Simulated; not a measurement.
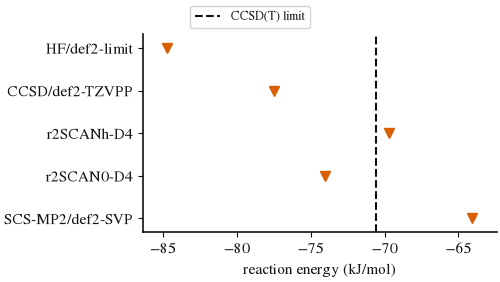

Electronic reaction energy of CH₅ClFNSi (C[Si](N)(F)Cl) + CH₆OSeSn (C[O][SnH2][SeH]) → CH₅ClFNOSi (CO[Si](N)(F)Cl) + CH₆SeSn ([CH3][SnH2][SeH]) (SMILES in brackets) at several levels (functionals in def2-TZVPP unless a basis is named), isolated molecules at PBE0-D4 triple-zeta geometries, minima by their frequencies, no zero-point or thermal terms. The line is frozen-core CCSD(T) at the basis limit (MP2 extrapolated from triple and quadruple zeta, plus CCSD(T) less MP2 in a smaller set). The distance of CCSD/def2-TZVPP and SCS-MP2/def2-SVP to the limit includes basis error. Core potentials past Kr.

Q: What range do the values span, the line included?

A: From −84.7 kJ/mol (HF/def2-limit) to −64.1 kJ/mol (SCS-MP2/def2-SVP).

Q: What do zero-point energy and temperature add?

A: Zero-point change 0.7 kJ/mol; at 298.15 K and 1 bar the CCSD(T) limit plus thermal terms gives an enthalpy of reaction of −69.0 and a free energy of −72.4 kJ/mol (harmonic PBE0-D4 modes, ideal gas).

Known limits of this run: no scalar relativity up to krypton; outer-core shells are correlated without core-valence functions, which makes the correlated values less sure; spin-orbit coupling is left out, and with Sn it can shift these values; one conformer of each flexible molecule.
